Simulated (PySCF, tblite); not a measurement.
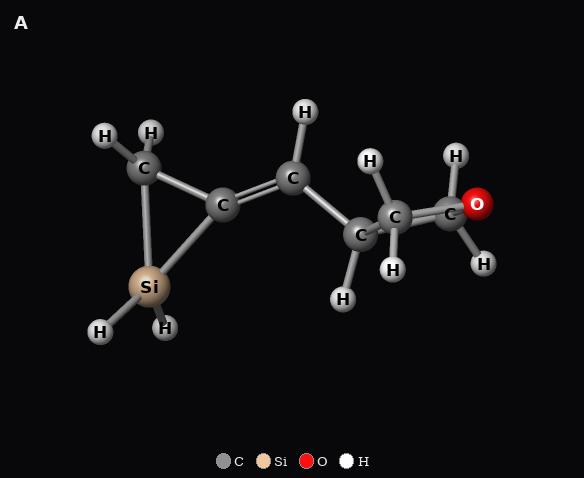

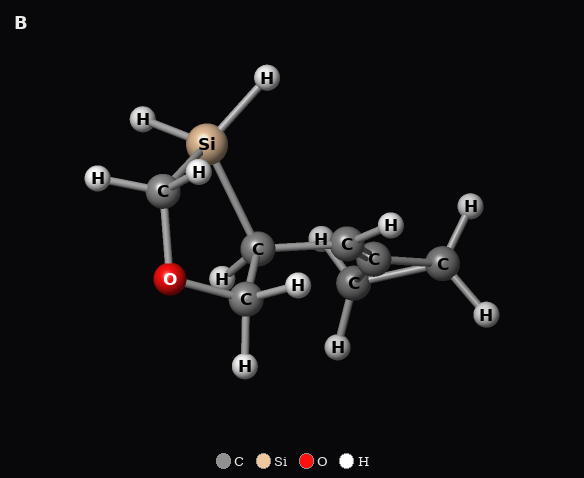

Two related species, optimised with GFN2-xTB; properties computed with PySCF 2.14.0. Both: charge 0, singlet.

### Identify both.

A is C6H10OSi (C(=C1\C[SiH2]1)/C1COC1), B is C7H12OSi (C(=C1CC1)[C@H]1COC[SiH2]1).

Compare them. With PBE0/pcSseg-1: dipole moment (D), HOMO–LUMO gap (eV), HOMO energy (Kohn–Sham orbital) (eV), shielding of Si (ppm), Hirshfeld charge of Si (e), IAO charge of Si (e). With GFN2-xTB: mean Si–C length (Å), mean Si–H length (Å).

```json
{"quantity": "dipole moment (D)", "A": "2.24", "B": "1.31"}
{"quantity": "HOMO–LUMO gap (eV)", "A": "6.59", "B": "6.87"}
{"quantity": "HOMO energy (Kohn–Sham orbital) (eV)", "A": "−7.09", "B": "−6.64"}
{"quantity": "shielding of Si (ppm)", "A": "497.3", "B": "381.3"}
{"quantity": "Hirshfeld charge of Si (e)", "A": "0.31", "B": "0.34"}
{"quantity": "IAO charge of Si (e)", "A": "0.63", "B": "0.72"}
{"quantity": "mean Si–C length (Å)", "A": "1.878", "B": "1.920"}
{"quantity": "mean Si–H length (Å)", "A": "1.452", "B": "1.462"}
```

Each is one conformer, and GFN2-xTB frequency runs at these geometries show minima.

The geometry is semi-empirical. Around Si such bond lengths and angles can be off by a tenth of an ångström or more and by several degrees, and values that hang on the shape move with them.

Wall time of the runs with 18 to 21 atoms in the input: PBE0/pcSseg-1 NMR shielding in PySCF (2 runs), 60 to 83 s each. They ran on one thread of Arm Neoverse N1. The hosts were shared, so the times are rough.
